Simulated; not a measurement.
C2H9AlO2 (SMILES [CH3][Al-]([CH3])([OH])[OH2+])

Input file:

```
crystal:
  periodic: [false, false, false]
  atoms:
    - {symbol: C, position_ang: [-1.420337, 1.359534, 0.216974]}
    - {symbol: C, position_ang: [1.303710, -0.427776, 1.292047]}
    - {symbol: Al, position_ang: [-0.169315, -0.137549, 0.025181]}
    - {symbol: O, position_ang: [-0.759969, -1.591541, -0.803323]}
    - {symbol: O, position_ang: [0.814445, 0.056416, -1.732109]}
    - {symbol: H, position_ang: [-0.893669, 2.305800, 0.428535]}
    - {symbol: H, position_ang: [-2.029261, 1.518147, -0.688844]}
    - {symbol: H, position_ang: [-2.122765, 1.199893, 1.053743]}
    - {symbol: H, position_ang: [0.914381, -0.677672, 2.294490]}
    - {symbol: H, position_ang: [1.936780, 0.467005, 1.424422]}
    - {symbol: H, position_ang: [1.962043, -1.263785, 0.998860]}
    - {symbol: H, position_ang: [-1.660817, -1.916302, -0.800395]}
    - {symbol: H, position_ang: [0.353533, -0.778906, -1.996106]}
    - {symbol: H, position_ang: [1.758342, -0.142565, -1.684675]}
basis:
  gaussian:
    orbitals: def2-SVPD
hamiltonian:
  xc: {name: PBE0}
output: {forces: true, orbitals: {seedname: orbitals}}
```

Command:

```sh
dft run input.yaml --threads 2 --pin off --max-ram 5220MiB --events-out events.jsonl --progress --plain --runs-dir runs
```

Geometry: PBE0-D4/def2-SVP.

Computed with isolated molecule in a Gaussian basis; Kohn-Sham density functional theory, functional PBE0.

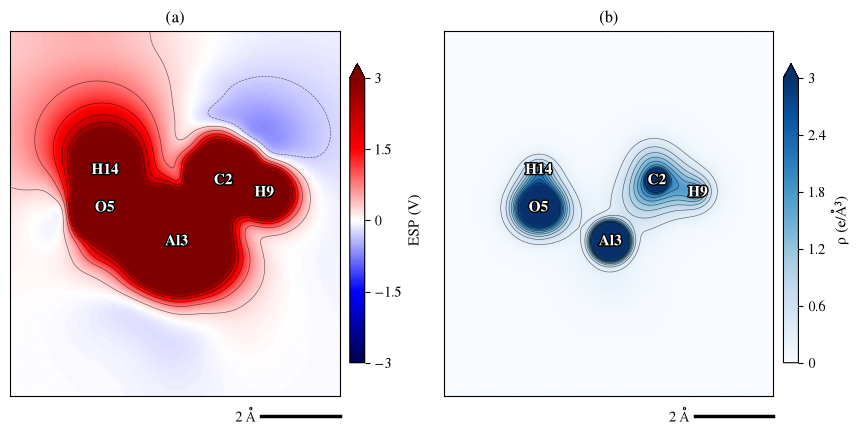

Figure 1. (a) molecular electrostatic potential; (b) electron density on the plane of atoms C2, Al3 and O5.

### Interpret the plot.

- The section cuts through C, Al, O and H sites.
- C–Al (1.96 Å): ρ at the midpoint is about 0.72 e/Å³.
- O–H (0.97 Å): ρ at the midpoint is about 3.7 e/Å³.
- Al–O (2.02 Å): ρ is about 0.4 e/Å³ halfway.
- C–H (1.10 Å): ρ at the midpoint is about 1.8 e/Å³.
- In this plane, outside the dense part of the molecule, the potential is most negative (−0.7 V) near C2.

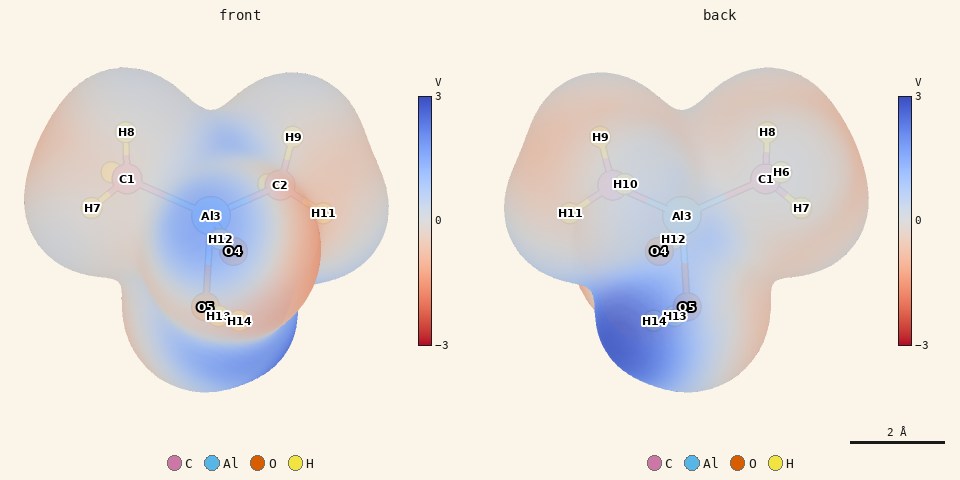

Figure 2. The electrostatic potential painted on the density surface at 0.001 e/bohr³, seen from the front and from behind; red is negative and blue positive.

### Describe the electrostatic potential map.

The most negative region (about −1.2 V, or −28 kcal/mol for a unit charge) lies over O4, the most positive (about +2.6 V, or +60 kcal/mol for a unit charge) over H14. O4 is a likely acceptor of a hydrogen bond.

### How polar is the molecule by this calculation?

Its dipole moment is 1.89 D.

Timing: the run behind this (14 atoms in its input) took 6.9 s of wall time on 2 threads of Intel Xeon Platinum 8259CL (Skylake/Cascade Lake). The host was shared with other jobs. The program was a development build.
